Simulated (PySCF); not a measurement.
## C$_{5}$H$_{10}$O: spin–spin coupling calculation

System: C$_{5}$H$_{10}$O (allyl ethyl ether).
Method: PBE0/Sadlej pVTZ indirect spin-spin coupling, non-relativistic, gas phase (PySCF 2.14.0).

The geometry comes from this level: GFN2-xTB. It belongs to a series of runs on one base structure; here: PBE0/Sadlej pVTZ; grid level 4; guess atom. Figures and captions count atoms from 1; the log counts them from 0 in places.

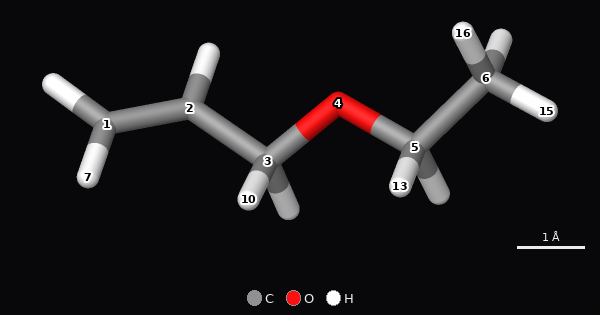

The structure as given in the input (stick view, seen at a tilt; atoms are numbered from 1 in the order of the input). Bond lengths as drawn: C–C 1.32 to 1.52 Å, C–H 1.08 to 1.11 Å and C–O 1.41 Å.

### Input file
```
{"job": {"kind": "j", "xc": "PBE0", "basis": "Sadlej pVTZ", "scf": {"guess": "atom"}, "grid": 4}, "charge": 0, "multiplicity": 1}
C     -3.130958     0.139295     0.534562
C     -1.947276     0.647413     0.252274
C     -0.843578    -0.103973    -0.423106
O      0.382666     0.245710     0.174673
C      1.493587    -0.378438    -0.423725
C      2.751737     0.055968     0.310012
H     -3.382744    -0.881395     0.296368
H     -3.901327     0.723508     1.007143
H     -1.697782     1.668730     0.500666
H     -1.011136    -1.190661    -0.353698
H     -0.821967     0.162224    -1.496753
H      1.553139    -0.095994    -1.488252
H      1.381555    -1.474103    -0.373580
H      2.857149     1.135816     0.255454
H      3.623015    -0.412961    -0.138908
H      2.686321    -0.232194     1.355460
```

The first line tells a small driver script what to run in PySCF; the rest is the geometry in Å.

Hardware: 1 CPU thread, shared host.

Command:
```bash
OMP_NUM_THREADS=1 python <driver script> task.json out
```

### Output
```
final grid: 328384 points
cycle   1  E = -271.0513588453  dE =  1.608e+00  |g| = 1.244e+00  |ddm| = 3.233e+01
cycle   2  E = -270.8377322620  dE =  2.136e-01  |g| = 1.555e+00  |ddm| = 1.412e+01
cycle   3  E = -271.4516595914  dE = -6.139e-01  |g| = 2.849e-01  |ddm| = 4.429e+00
cycle   4  E = -271.4670809738  dE = -1.542e-02  |g| = 7.929e-02  |ddm| = 9.398e-01
cycle   5  E = -271.4683966338  dE = -1.316e-03  |g| = 1.606e-02  |ddm| = 3.250e-01
cycle   6  E = -271.4684457910  dE = -4.916e-05  |g| = 7.732e-03  |ddm| = 7.592e-02
cycle   7  E = -271.4684609129  dE = -1.512e-05  |g| = 1.320e-03  |ddm| = 2.635e-02
cycle   8  E = -271.4684613143  dE = -4.014e-07  |g| = 3.754e-04  |ddm| = 6.351e-03
cycle   9  E = -271.4684613456  dE = -3.133e-08  |g| = 8.471e-05  |ddm| = 1.640e-03
cycle  10  E = -271.4684613475  dE = -1.849e-09  |g| = 1.394e-05  |ddm| = 4.520e-04
cycle  11  E = -271.4684613475  dE = -5.008e-11  |g| = 3.782e-06  |ddm| = 1.222e-04
converged SCF energy = -271.4684613475

Indirect spin-spin couplings (Hz)
  i      j    bonds     total        FC       PSO       DSO        SD
  0 C    1 C    1     71.917    81.318    -9.547     0.145         -
  0 C    2 C    2      3.234     3.458    -0.192    -0.032         -
  0 C    3 O    3     -3.976    -3.921    -0.090     0.034         -
  0 C    4 C    4      0.278     0.259     0.085    -0.065         -
  0 C    6 H    1    142.445   141.734     0.068     0.643         -
  0 C    7 H    1    146.254   145.577     0.073     0.605         -
  0 C    8 H    2     -0.179     1.622    -1.240    -0.561         -
  0 C    9 H    3      5.080     5.317    -0.250     0.013         -
  0 C   10 H    3      4.435     4.646     0.081    -0.292         -
  1 C    2 C    1     45.905    47.052    -1.390     0.243         -
  1 C    3 O    2     -9.726    -9.851     0.148    -0.023         -
  1 C    4 C    3      6.036     6.088     0.026    -0.078         -
  1 C    6 H    2     -3.843    -1.840    -1.483    -0.520         -
  1 C    7 H    2     -2.152    -0.218    -1.393    -0.540         -
  1 C    8 H    1    143.404   142.836    -0.342     0.910         -
  1 C    9 H    2     -3.513    -3.198    -0.206    -0.110         -
  1 C   10 H    2     -6.663    -6.579    -0.022    -0.062         -
  1 C   11 H    4     -0.401    -0.315     0.140    -0.225         -
  1 C   12 H    4     -0.429    -0.357     0.167    -0.240         -
  2 C    3 O    1     23.577    23.947    -0.233    -0.137         -
  2 C    4 C    2     -1.413    -1.146    -0.249    -0.019         -
  2 C    5 C    3      5.517     5.598     0.008    -0.088         -
  2 C    6 H    3      8.092     8.122    -0.086     0.056         -
  2 C    7 H    3     12.888    13.090     0.244    -0.446         -
  2 C    8 H    2      0.215     0.421    -0.054    -0.153         -
  2 C    9 H    1    127.075   126.142    -0.150     1.083         -
  2 C   10 H    1    122.324   121.289    -0.030     1.066         -
  2 C   11 H    3      1.937     1.953    -0.047     0.030         -
  2 C   12 H    3      1.907     1.913    -0.048     0.042         -
  2 C   13 H    4     -0.467    -0.379     0.202    -0.290         -
  2 C   14 H    4      0.794     0.876     0.256    -0.338         -
  2 C   15 H    4     -0.459    -0.373     0.198    -0.285         -
  3 O    4 C    1     24.235    24.376    -0.008    -0.133         -
  3 O    5 C    2     -9.603    -9.732     0.139    -0.009         -
  3 O    6 H    4      1.015     0.966    -0.064     0.114         -
  3 O    7 H    4      0.171     0.171    -0.144     0.144         -
  3 O    8 H    3     -2.828    -2.613    -0.111    -0.103         -
  3 O    9 H    2     -2.210    -1.755    -0.550     0.095         -
  3 O   10 H    2     -2.267    -1.836    -0.523     0.092         -
  3 O   11 H    2     -2.138    -1.763    -0.475     0.100         -
  3 O   12 H    2     -2.199    -1.815    -0.485     0.101         -
  3 O   13 H    3     -1.713    -1.545    -0.121    -0.047         -
  3 O   14 H    3    -11.848   -11.974    -0.119     0.245         -
  3 O   15 H    3     -1.696    -1.531    -0.120    -0.046         -
  4 C    5 C    1     34.689    35.105    -0.613     0.197         -
  4 C    7 H    5      0.334     0.396     0.198    -0.260         -
  4 C    8 H    4     -0.410    -0.335     0.215    -0.291         -
  4 C    9 H    3      1.628     1.645    -0.039     0.022         -
  4 C   10 H    3      2.314     2.321    -0.044     0.036         -
  4 C   11 H    1    124.586   123.667    -0.106     1.024         -
  4 C   12 H    1    125.472   124.553    -0.106     1.025         -
  4 C   13 H    2     -6.622    -6.510     0.017    -0.129         -
  4 C   14 H    2     -0.567    -0.556     0.117    -0.128         -
  4 C   15 H    2     -6.687    -6.572     0.013    -0.127         -
  5 C    9 H    4     -0.378    -0.299     0.187    -0.266         -
  5 C   10 H    4     -0.414    -0.334     0.192    -0.272         -
  5 C   11 H    2     -2.595    -2.446     0.047    -0.195         -
  5 C   12 H    2     -2.691    -2.544     0.046    -0.194         -
  5 C   13 H    1    115.000   113.523     0.799     0.677         -
  5 C   14 H    1    112.756   111.177     0.936     0.643         -
  5 C   15 H    1    115.194   113.721     0.796     0.677         -
  6 H    7 H    2     -1.733    -0.930     2.717    -3.519         -
  6 H    8 H    3     13.826    15.326     1.811    -3.311         -
  6 H    9 H    4     -0.699    -1.104    -1.075     1.480         -
  6 H   10 H    4     -3.310    -3.140     0.482    -0.651         -
  6 H   11 H    6     -0.160    -0.009     0.490    -0.642         -
  6 H   13 H    7     -0.166    -0.006     0.499    -0.659         -
  6 H   14 H    7     -0.187    -0.040     0.465    -0.612         -
  7 H    8 H    3      9.359     9.780     0.312    -0.733         -
  7 H    9 H    4     -1.572    -1.022     1.076    -1.626         -
  7 H   10 H    4     -3.813    -3.329     1.074    -1.558         -
  7 H   11 H    6     -0.270    -0.028     0.678    -0.921         -
  7 H   12 H    6     -0.209     0.024     0.630    -0.862         -
  7 H   14 H    7     -0.189    -0.004     0.538    -0.723         -
  7 H   15 H    7     -0.153    -0.027     0.357    -0.484         -
  8 H    9 H    3      6.872     7.808     1.833    -2.769         -
  8 H   10 H    3      2.344     2.602     0.734    -0.993         -
  8 H   11 H    5     -0.172     0.001     0.579    -0.753         -
  8 H   12 H    5     -0.262     0.068     1.003    -1.333         -
  9 H   10 H    2    -12.176   -11.785     1.315    -1.705         -
  9 H   11 H    4      0.687     0.844     0.434    -0.592         -
  9 H   12 H    4      0.252    -0.200    -1.245     1.697         -
  9 H   13 H    5     -0.233     0.104     1.014    -1.351         -
  9 H   14 H    5     -0.385    -0.151     0.723    -0.958         -
  9 H   15 H    5     -0.159    -0.010     0.472    -0.621         -
 10 H   11 H    4      0.467     0.005    -1.259     1.720         -
 10 H   12 H    4      0.675     0.807     0.373    -0.506         -
 10 H   13 H    5     -0.167    -0.008     0.511    -0.670         -
 10 H   14 H    5     -0.418    -0.185     0.731    -0.964         -
 10 H   15 H    5     -0.259     0.079     1.025    -1.363         -
 11 H   12 H    2     -8.661    -8.221     1.409    -1.848         -
 11 H   13 H    3      3.836     3.957     0.341    -0.462         -
 11 H   14 H    3      1.635     1.709     0.372    -0.446         -
 11 H   15 H    3     10.616    11.512     1.963    -2.859         -
 12 H   13 H    3     10.662    11.558     1.963    -2.860         -
 12 H   14 H    3      1.648     1.722     0.376    -0.450         -
 12 H   15 H    3      3.855     3.970     0.330    -0.445         -
 13 H   14 H    2    -13.246   -12.678     2.185    -2.752         -
 13 H   15 H    2    -12.418   -11.913     2.070    -2.575         -
 14 H   15 H    2    -13.189   -12.622     2.190    -2.757         -
```

### Key numbers

- outcome: converged
- total energy: −271.468461 hartree
- HOMO: −7.29 eV
- LUMO: 0.01 eV
- dipole moment: 1.15 D
- wall time: 76 s
- peak memory: 0.91 GiB

Settings chosen away from the usual ones: PBE0/Sadlej pVTZ; grid level 4; guess atom.

Hardware: one thread of Arm Neoverse V1. The machine was shared with other jobs.
